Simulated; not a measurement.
**MgSnC2: what a guessed cell relaxes into**

Aim: relax a trial structure of MgSnC2 and see where it ends.

Computed with an electronic-structure code (DFT PBE, scalar-relativistic, plane waves, PAW, unless a step's input says otherwise).

## 1. The starting structure

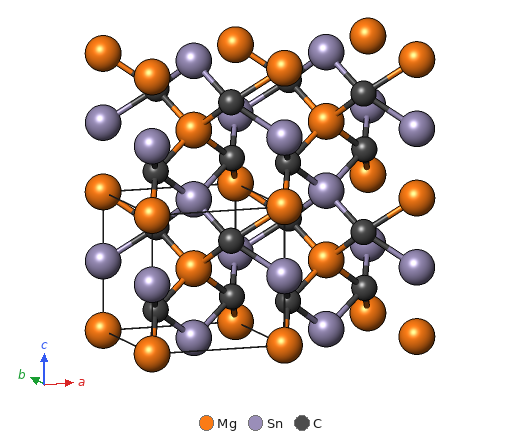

Start, viewed slightly off an axis; magnesium orange, tin purple, carbon dark grey. 2×1×2 cells are drawn. Atoms on the faces are drawn again on the opposite ones.

As a file:

```xyz
8
Lattice="4.4982 0.0000 0.0000 0.0000 4.4982 0.0000 0.0000 0.0000 4.4850" Properties=species:S:1:pos:R:3 pbc="T T T"
Mg    0.0000    0.0000    0.0000
Mg    2.2491    2.2491    2.2425
Sn    2.2491    2.2491    0.0000
Sn    0.0000    0.0000    2.2425
C     0.6967    1.5524    1.1212
C     3.8015    2.9459    1.1212
C     1.5524    3.8015    3.3637
C     2.9459    0.6967    3.3637
```

A structure generator made this guess: 3-, 4-connected net, elements by coordination, guests in its cages (P-4n2, No. 118). The dimensions are guesses.

## 2. Probe: one point on a coarse mesh

The input, input.yaml:

```yaml
crystal:
  lattice:
    - [4.49824777, 0.0, 0.0]
    - [0.0, 4.49824777, 0.0]
    - [0.0, 0.0, 4.48496286]
  atoms:
    - { symbol: Mg, position: [0.0, 0.0, 0.0] }
    - { symbol: Mg, position: [0.5, 0.5, 0.5] }
    - { symbol: Sn, position: [0.5, 0.5, 0.0] }
    - { symbol: Sn, position: [0.0, 0.0, 0.5] }
    - { symbol: C, position: [0.15488861, 0.34511139, 0.25] }
    - { symbol: C, position: [0.84511139, 0.65488861, 0.25] }
    - { symbol: C, position: [0.34511139, 0.84511139, 0.75] }
    - { symbol: C, position: [0.65488861, 0.15488861, 0.75] }
basis:
  ecutwfc: 420
kpoints:
  mp_grid: { grid: [4, 4, 4] }
hamiltonian:
  xc: pbe
scf:
  occupations: { method: gaussian, width: 0.1 }
  lower_state_search: "off"
output:
  forces: true
  stress: true
  eigenvalues: true
```

Started as:

```console
dft run input.yaml --threads 1 --pin off --max-ram 2560MiB --backend cpu --events-out ev --progress --plain --runs-dir out
```

The program printed, shortened:

```text
Warning: RAYON_NUM_THREADS=1 ignored (pool sized by the plan → 1); use --threads N
[...]
Pseudopotentials: kind: paw
Pseudopotential: Mg, paw, valence charge 10, recommended cutoff 420 eV (normal), Mg.paw
Pseudopotential: Sn, paw, valence charge 14, recommended cutoff 420 eV (normal), Sn.paw
Pseudopotential: C, paw, valence charge 4, recommended cutoff 420 eV (normal), C.paw
Functional definition: PBE
[...]
Crystal: 8 atoms, lattice volume = 90.750 Å³
Basis set: ecut = 420 eV, 1791 PW (Γ), exchange–correlation on 64×64×60 points (8 copies of the dense FFT grid, shifted against one another)
Bands: 40, of which v1, the nominal top of the filled ones, is band 32 counted from 1 (31 counted from 0)
Symmetry: 8 space group operations
[...]
Entropy (-TS):   -0.000027 eV (-0.003 meV/atom)
Fermi energy:    13.131581 eV
[...]
--- Forces (eV/Å), atoms counted from 1 ---
  atom   1  Mg     0.00000000     0.00000000    -0.00000000
  atom   2  Mg     0.00000000    -0.00000000    -0.00000000
  atom   3  Sn    -0.00000000     0.00000000     0.00000000
  atom   4  Sn    -0.00000000    -0.00000000     0.00000000
  atom   5  C     -2.99676286     2.99676286     0.00000000
  atom   6  C      2.99676286    -2.99676286     0.00000000
  atom   7  C      2.99676286     2.99676286     0.00000000
  atom   8  C     -2.99676286    -2.99676286     0.00000000
[...]
--- Stress (GPa, compression-positive) ---
       25.717496       0.000000       0.000000
        0.000000      25.717496       0.000000
        0.000000       0.000000     123.628327
  P = ⅓ Tr σ = 58.3544 GPa (583.544 kbar)
--- Band table (eV; the first three rows and the last of 18) ---
[...]
```

It took 8.9 s on 1 thread of Arm Neoverse N1, shared host; peak memory 0.32 GiB.

From the probe: pressure 58.4 GPa, largest force 4.24 eV/Å, gap on this mesh 0.44 eV. A guess like this is first relaxed loosely on the coarse mesh.

[end of part 1 of 3]
